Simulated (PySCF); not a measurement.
C4H6NSi (doublet)

The calculation's input:

```
{"job": {"kind": "epr", "basis": "pcH-1"}, "charge": 0, "multiplicity": 2}
N      3.477688     0.476157    -0.481520
C      2.398217     0.614395    -0.123532
Si     0.624540     0.841897     0.430169
C     -0.647424     0.714257    -0.909333
C     -1.218849    -0.574432    -0.437507
C     -0.296097    -0.809401     0.776581
H      0.639881     1.905543     1.436442
H     -0.994523     1.262765    -1.768845
H     -1.161511    -1.366300    -1.191427
H     -2.276344    -0.489237    -0.165476
H     -0.838371    -0.858330     1.716728
H      0.293991    -1.717999     0.691694
```

Launched as:

```sh
OMP_NUM_THREADS=1 python probes_run.py task.json out
```

Geometry: GFN2-xTB.

Level of theory: UKS B3LYP, pcH-1 on C H N Si, non-relativistic, mean-field spin-orbit, GIAO in PySCF 2.14.0, density-fitted response routines.

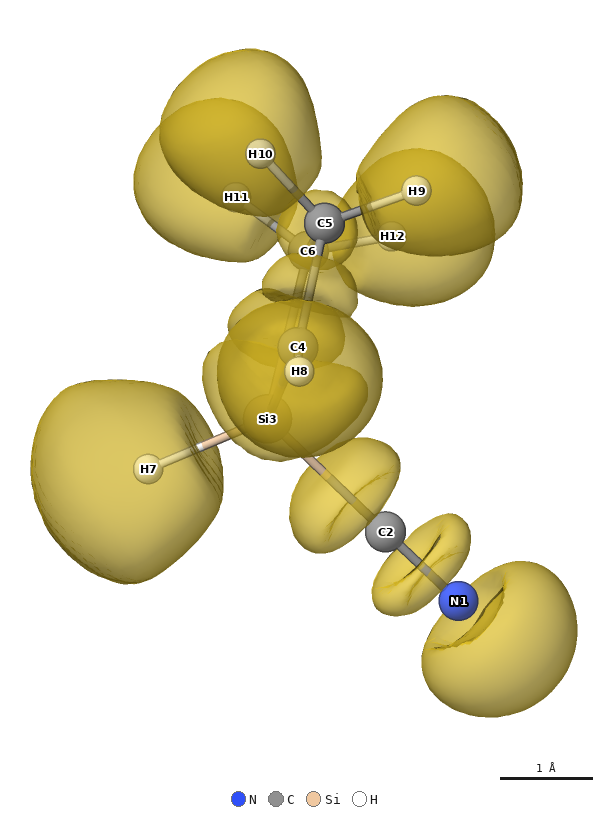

Figure 1. Isosurface of the electron localisation function at 0.8 (yellow), seen at an oblique angle. Only the valence region is drawn (cores and ρ < 0.01 e/Å³ removed).

> Where are the electrons localised?

The surface consists of two regions between bonded C–C atoms (shared pairs), one region between bonded C–N atoms (shared pairs), three regions between bonded C–Si atoms (shared pairs), six regions around hydrogen nuclei and one lobe on N, pointing away from the bonds (non-bonding electrons). Along the contacts the grid gives the following. C–N (1.15 Å): the ELF peaks at about 0.90 between the atoms (a multiple bond). C–C (1.49 Å): the ELF peaks at about 0.95 between the atoms, as expected for a shared electron pair.

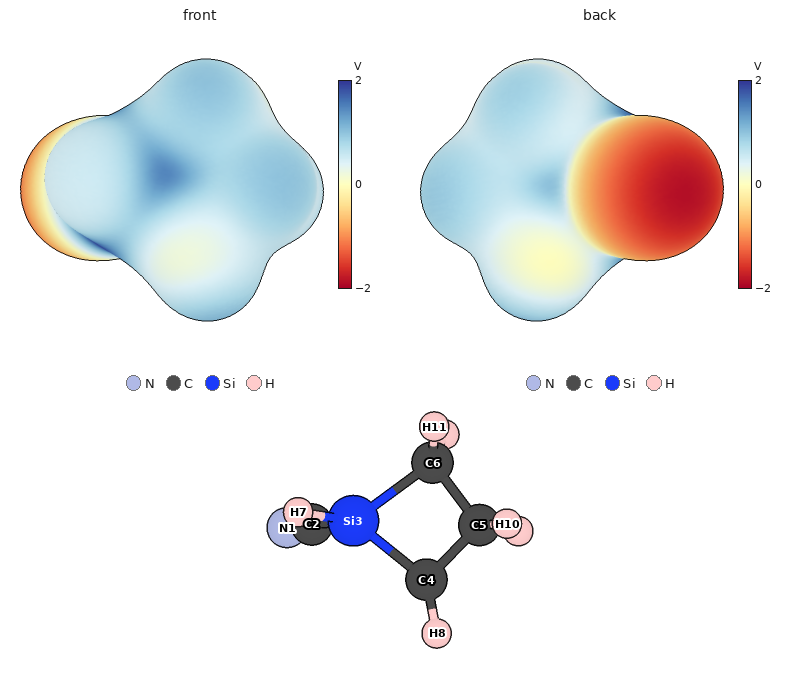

Figure 2. The molecular electrostatic potential painted on the density surface at 0.002 e/bohr³, seen from the front and from behind; red is negative and blue positive. The bare structure is drawn below in the same view.

> Where is the surface potential most negative and most positive?

The most negative region (about −1.8 V) lies over N1, the most positive (about +1.7 V) over Si3. N1 is a likely acceptor of a hydrogen bond.

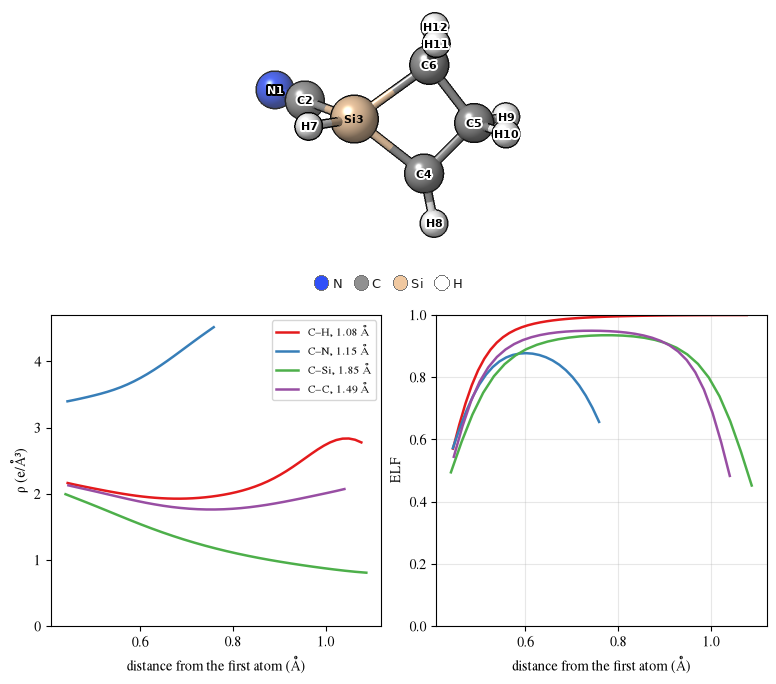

Figure 3. Total electron density and ELF along straight lines between neighbouring atoms. The curves leave out the atomic cores. The structure is drawn too.

> What can be read from the curves?

C–H (1.08 Å): the density is about 2 e/Å³ at the midpoint; the ELF climbs to about 1 towards the hydrogen, as it does in any bond to H; an ordinary covalent bond to hydrogen.
C–N (1.15 Å): ρ at the midpoint is about 3.7 e/Å³; the ELF peaks at about 0.90 between the atoms (a multiple bond).
C–Si (1.85 Å): the density is about 0.95 e/Å³ at the midpoint; the ELF peaks at about 0.95 between the atoms, as expected for a shared electron pair.
C–C (1.49 Å): ρ is about 1.8 e/Å³ halfway; the ELF peaks at about 0.95 between the atoms (a shared electron pair).

The PySCF run behind this (12 atoms in its input) took 41 s of wall time on one thread of Arm Neoverse V1, with a peak memory of 0.84 GiB. The host was shared with other jobs.
